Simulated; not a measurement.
The electronic bands computed for 1T-CaBr2 monolayer.

Level of theory: plane-wave DFT, PBE-D3(BJ), built-in PAW. Run with cutoff 420 eV, 12×12×1 k-mesh, smearing width 0.02585 eV, 1 layers, stack 1T-CaBr2 monolayer. The program's warnings: xc potential rough in thin density. Semilocal functionals give gaps that are too small, and excitons are not included. Spin-orbit coupling is left out.

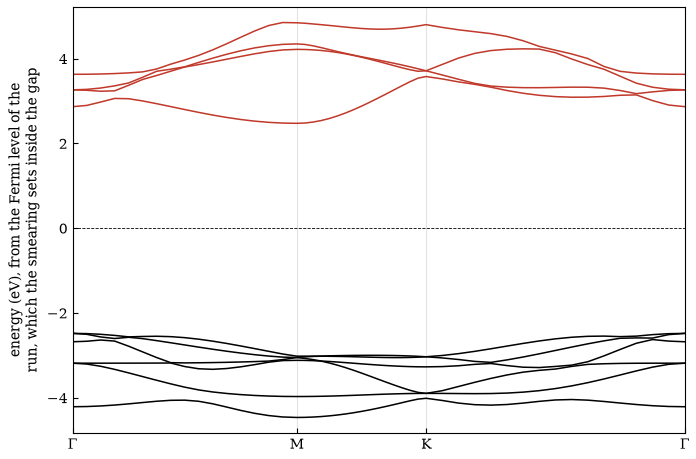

Electronic bands along the path; lines of filled and empty bands in two colours.

Question: What does this show?

On this path the gap is indirect, 4.96 eV, with the valence top at Γ and the conduction bottom at M. The least direct gap is 5.33 eV. The 24 valence electrons fill 12 bands exactly, which allows a gap.

Wall times in the study that this comes from, which may hold more runs than are used here (PBE-D3(BJ), CaBr2, 3 atoms, k-mesh 12×12×1, cutoff 420 eV), all on 2 threads of Intel Xeon 6975P-C (Granite Rapids), shared host:

| run | runs | wall time |
| --- | --- | --- |
| cell relaxation | 1 | 20 s |
| SCF, bands and DOS | 1 | 5.2 s |
| SCF and bands | 2 | 5.3 s each |

[Hosts, paths, dates, database ids (printed as entryN), source tags and the programs' standing remarks are cut or masked in the printed files.]

[Maps of the electrostatic potential energy from the program leave out the sawtooth potential of an applied field or a dipole correction, so their vacuum need not be flat; planar profiles and work functions include it.]
